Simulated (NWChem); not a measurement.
# Single-point calculation, with input and output: SiH2Br2

The run: single-point calculation of SiH2Br2, multiplicity 3, SMILES Br[SiH2]Br. Method and program: PBE0/def2-SVP, UKS (NWChem 7.3.0).

The geometry is that of the parent species in another charge or spin state. The geometry comes from this level: PBE0-D4/def2-TZVP.

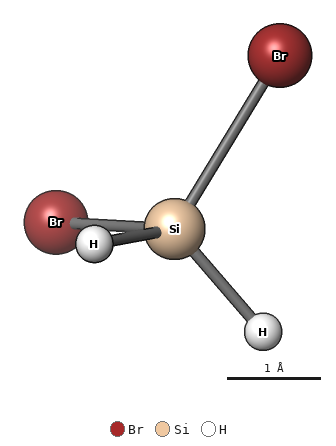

**Figure 1.** The structure as given in the input (ball-and-stick view, seen at a tilt). Bond lengths as drawn: Br–Si 2.21 Å and H–Si 1.48 Å.

The input
```python
from ase.io import read
from ase.calculators.nwchem import NWChem

molecule = read('br2h2si.xyz')

calc = NWChem(
    label='br2h2si',
    theory='dft',
    memory='2200 mb',
    basis='def2-SVP',
    basispar='spherical bse',
    dft={'xc': 'pbe0', 'mult': '3', 'grid': 'fine', 'convergence': 'energy 1e-08', 'iterations': '100', 'mulliken': None},
    task='energy',
)
molecule.calc = calc

e = molecule.get_potential_energy()
print(f"E = {e:.6f} eV")
```

File br2h2si.xyz
```
5
Br2H2Si PBE0
Br    -1.672690    -1.239290     0.362310
Si     0.158230    -0.046290     0.054680
Br    -0.295570     1.814160    -1.042010
H      1.103430    -0.843230    -0.751710
H      0.706590     0.314640     1.376730
```

File br2h2si.nwi
```
title "br2h2si"

permanent_dir br2h2si

scratch_dir br2h2si

start br2h2si

geometry units angstrom nocenter noautosym noautoz
  Br -1.6726900000000000e+00 -1.2392900000000000e+00 3.6231000000000002e-01
  Si 1.5823000000000001e-01 -4.6289999999999998e-02 5.4679999999999999e-02
  Br -2.9557000000000000e-01 1.8141600000000000e+00 -1.0420100000000001e+00
  H  1.1034299999999999e+00 -8.4323000000000004e-01 -7.5170999999999999e-01
  H  7.0659000000000005e-01 3.1463999999999998e-01 1.3767300000000000e+00
end

memory 2200 mb

basis spherical bse noprint
   * library def2-SVP
end

dft
  xc pbe0
  mult 3
  grid fine
  convergence energy 1e-08
  iterations 100
  mulliken
end

task dft energy
```

Run on 1 thread of Intel Xeon @ 2.60GHz (Ice Lake), 24 GiB of memory available, shared host.

Launched with:
```bash
export ASE_NWCHEM_COMMAND="nwchem PREFIX.nwi > PREFIX.nwo"
python run.py
```

What the program printed
```
E = -147959.774319 eV
```

Key numbers

| quantity | value |
| --- | --- |
| outcome | converged |
| total energy | −5437.421460 hartree |
| basis functions | 92 |
| ⟨S²⟩ | 2.003 |
| dipole moment | 0.72 D |
| wall time | 34 s |
| peak memory | 0.12 GiB |
